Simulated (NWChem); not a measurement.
**Single-point calculation of H2**

H2, computed with wB97X-D3/jun-cc-pV(D+d)Z, RKS, dispersion own D3(0) (NWChem 7.3.0).

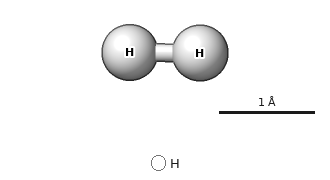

The structure as given in the input (ball-and-stick view, seen at an oblique angle). Bond lengths as drawn: H–H 0.75 Å.

## Results in brief

- outcome: converged
- total energy: −1.169780 hartree
- dispersion energy: 0.000000 hartree
- basis functions: 10
- dipole moment: 0.00 D
- hardware: 1 thread of Intel Xeon @ 2.90GHz (Ice Lake), 16 GiB of memory available, shared host
- wall time: 1.2 s
- peak memory: 0.11 GiB

## Input file
```
start h2
title "H2"
memory total 2200 mb

geometry units au noautosym nocenter noautoz
   H      7.99361710     0.56068174    -1.51336827
   H      7.33196729     0.83852817    -0.29961608
end

basis spherical bse
   * library "jun-cc-pV(D+d)Z"
end

dft
   xc wb97x-d3
   grid fine
   convergence energy 1e-08
   iterations 100
   mulliken
   noprint "final vectors analysis"
end

task dft
```

Launched with:
```bash
nwchem h2.nw > h2.out
```

## What the program printed
```
Northwest Computational Chemistry Package (NWChem) 7.3.0
             --------------------------------------------------------

           Job information
           ---------------

    nwchem branch   = 7.3.0
    use scalapack   = T
    input           = h2.nw
    prefix          = h2.
    data base       = ./h2.db
    status          = startup
    nproc           =        1

           Memory information
           ------------------

    heap     =     72089600 doubles =      550.0 Mbytes
    stack    =     72089597 doubles =      550.0 Mbytes
    global   =    144179200 doubles =     1100.0 Mbytes (distinct from heap & stack)
    total    =    288358397 doubles =     2200.0 Mbytes
    verify   = yes
    hardfail = no

           Directory information
           ---------------------

  0 permanent = .
  0 scratch   = .

                                NWChem Input Module
                                -------------------

                                        H2
                                        --

                             Geometry "geometry" -> ""
                             -------------------------

 Output coordinates in a.u. (scale by  1.000000000 to convert to a.u.)

  No.       Tag          Charge          X              Y              Z
 ---- ---------------- ---------- -------------- -------------- --------------
    1 H                    1.0000     7.99361710     0.56068174    -1.51336827
    2 H                    1.0000     7.33196729     0.83852817    -0.29961608

      Atomic Mass
      -----------

      H                  1.007825

 Effective nuclear repulsion energy (a.u.)       0.7092067507

            Nuclear Dipole moment (a.u.)
            ----------------------------
        X                 Y               Z
 ---------------- ---------------- ----------------
    15.3255843900     1.3992099100    -1.8129843500

            XYZ format geometry
            -------------------
     2
 geometry
 H                     4.23004031     0.29670002    -0.80084006
 H                     3.87991028     0.44373003    -0.15855001

 Summary of "ao basis" -> "" (spherical)
 ------------------------------------------------------------------------------
       Tag                 Description            Shells   Functions and Types
 ---------------- ------------------------------  ------  ---------------------
 *                      jun-cc-pV(D+d)Z               on all atoms

                                 NWChem DFT Module
                                 -----------------

                                        H2

                      Basis "ao basis" -> "ao basis" (spherical)
                      -----
  [basis functions not shown]

 Summary of "ao basis" -> "ao basis" (spherical)
 ------------------------------------------------------------------------------
       Tag                 Description            Shells   Functions and Types
 ---------------- ------------------------------  ------  ---------------------
 H                      jun-cc-pV(D+d)Z              3        5   2s1p

 Summary of "ao basis" -> "ao basis" (spherical)
 ------------------------------------------------------------------------------
       Tag                 Description            Shells   Functions and Types
 ---------------- ------------------------------  ------  ---------------------
 H                      jun-cc-pV(D+d)Z              3        5   2s1p

  int_init: cando_txs set to always be  F
  Caching 1-el integrals
  itol2e modified to match energy
  convergence criterion.
  tol_rho modified to match energy
  convergence criterion.

            General Information
            -------------------
          SCF calculation type: DFT
          Wavefunction type:  closed shell.
          No. of atoms     :     2
          No. of electrons :     2
           Alpha electrons :     1
            Beta electrons :     1
          Charge           :     0
          Spin multiplicity:     1
          Use of symmetry is: off; symmetry adaption is: off
          Maximum number of iterations: 100
          This is a Direct SCF calculation.
          AO basis - number of functions:    10
                     number of shells:     6
          Convergence on energy requested:  1.00D-08
          Convergence on density requested:  1.00D-05
          Convergence on gradient requested:  5.00D-04

              XC Information
              --------------
                    wb97x-d3  Method XC Functional
                     Hartree-Fock (Exact) Exchange  1.000
                      wb97x-d3 Exchange Functional  1.000
                   wb97x-d3 Correlation Functional  1.000

           Range-Separation Parameters
           ---------------------------
           Alpha           :  0.20
           Beta            :  0.80
           Gamma           :  0.25
           Short-Range HF  :     F

             Grid Information
             ----------------
          Grid used for XC integration:  fine
          Radial quadrature: Mura-Knowles
          Angular quadrature: Lebedev.
          Tag              B.-S. Rad. Rad. Pts. Rad. Cut. Ang. Pts.
          ---              ---------- --------- --------- ---------
          H                   0.35       60           6.0       590
          Grid pruning is: on
          Number of quadrature shells:   120
          Spatial weights used:  Erf1

          Convergence Information
          -----------------------
          Convergence aids based upon iterative change in
          total energy or number of iterations.
          Levelshifting, if invoked, occurs when the
          HOMO/LUMO gap drops below (HL_TOL):  1.00D-02
          DIIS, if invoked, will attempt to extrapolate
          using up to (NFOCK): 10 stored Fock matrices.

                    Damping( 0%)  Levelshifting(0.5)       DIIS
                  --------------- ------------------- ---------------
          dE  on:    start            ASAP                start
          dE off:    2 iters        100 iters           100 iters

      Screening Tolerance Information
      -------------------------------
          Density screening/tol_rho:  1.00D-11
          AO Gaussian exp screening on grid/accAOfunc:  18
          CD Gaussian exp screening on grid/accCDfunc:  20
          XC Gaussian exp screening on grid/accXCfunc:  20
          Schwarz screening/accCoul:  1.00D-09

      Dispersion Parameters
      ---------------------

             DFT-D3 Model
          s6 scale factor  :        1.000000000000
          s8 scale factor  :        1.000000000000
          sr6 scale factor :        1.281000000000
          sr8 scale factor :        1.094000000000
              vdW contrib  :       -0.000000003987

      Superposition of Atomic Density Guess
      -------------------------------------

 Sum of atomic energies:          -0.99855800

      Non-variational initial energy
      ------------------------------

 Total energy =      -0.849804
 1-e energy   =      -2.213721
 2-e energy   =       0.654709
 HOMO         =      -0.580522
 LUMO         =       0.141291

   Time after variat. SCF:      0.0

     ---------------------------------------------
      Total Density - Mulliken Population Analysis
     ---------------------------------------------

    Atom       Charge   Shell Charges
 -----------   ------   -------------------------------------------------------
    1 H    1     1.00   0.66  0.33  0.01
    2 H    1     1.00   0.66  0.33  0.01
   Time prior to 1st pass:      0.0

 Grid_pts file          = ./h2.gridpts.0
 Record size in doubles =  12289        No. of grid_pts per rec  =   3070
 Max. records in memory =     27        Max. recs in file   = *********

 Grid integrated density:       1.999999667476
 Requested integration accuracy:   0.10E-06

           Memory utilization after 1st SCF pass:
           Heap Space remaining (MW):       38.20            38202880
          Stack Space remaining (MW):       72.09            72089420

   convergence    iter        energy       DeltaE   RMS-Dens  Diis-err    time
 ---------------- ----- ----------------- --------- --------- ---------  ------
 d= 0,ls=0.0,diis     1     -1.1678856343 -1.88D+00  7.86D-03  6.54D-03     0.2
 d= 0,ls=0.0,diis     2     -1.1697501620 -1.86D-03  1.13D-03  1.39D-04     0.3
 d= 0,ls=0.0,diis     3     -1.1697802944 -3.01D-05  7.95D-05  1.06D-06     0.4
 d= 0,ls=0.0,diis     4     -1.1697804613 -1.67D-07  2.45D-07  7.84D-12     0.5
  Singularity in Pulay matrix. Error and Fock matrices removed.
  Singularity in Pulay matrix. Error and Fock matrices removed.
 d= 0,ls=0.0,diis     5     -1.1697804613 -1.92D-12  1.26D-09  2.84D-16     0.6

         Total DFT energy =       -1.169780461327
      One electron energy =       -2.496794890361
           Coulomb energy =        1.318034271162
    Exchange-Corr. energy =       -0.700226588798
 Nuclear repulsion energy =        0.709206750658

    Dispersion correction =       -0.000000003987

 Numeric. integr. density =        2.000000010806

     Total iterative time =      0.6s

     ---------------------------------------------
      Total Density - Mulliken Population Analysis
     ---------------------------------------------

    Atom       Charge   Shell Charges
 -----------   ------   -------------------------------------------------------
    1 H    1     1.00   0.71  0.28  0.01
    2 H    1     1.00   0.71  0.28  0.01

     -------------------------------------------
      Total Density - Lowdin Population Analysis
     -------------------------------------------

    Atom       Charge   Shell Charges
 -----------   ------   -------------------------------------------------------
    1 H    1     1.00   0.60  0.37  0.03
    2 H    1     1.00   0.60  0.37  0.03

 center of mass
 --------------
 x =   7.66279220 y =   0.69960496 z =  -0.90649218

 moments of inertia (a.u.)
 ------------------
           0.781262421377           0.092637781219           0.404681499170
           0.092637781219           0.962964114001          -0.169937795087
           0.404681499170          -0.169937795087           0.259504410635

     Multipole analysis of the density
     ---------------------------------

     L   x y z        total         alpha         beta         nuclear
     -   - - -        -----         -----         ----         -------
     0   0 0 0     -0.000000     -1.000000     -1.000000      2.000000

     1   1 0 0      0.000000     -7.662792     -7.662792     15.325584
     1   0 1 0     -0.000000     -0.699605     -0.699605      1.399210
     1   0 0 1     -0.000000      0.906492      0.906492     -1.812984

     2   2 0 0     -1.400504    -59.528082    -59.528082    117.655659
     2   1 1 0     -0.039429     -5.334683     -5.334683     10.629936
     2   1 0 1     -0.172244      7.060909      7.060909    -14.294062
     2   0 2 0     -1.477842     -1.247668     -1.247668      1.017494
     2   0 1 1      0.072330      0.586042      0.586042     -1.099754
     2   0 0 2     -1.178430     -1.779242     -1.779242      2.380053

 Task  times  cpu:        0.6s     wall:        0.6s
 Total times  cpu:        0.6s     wall:        0.6s
```
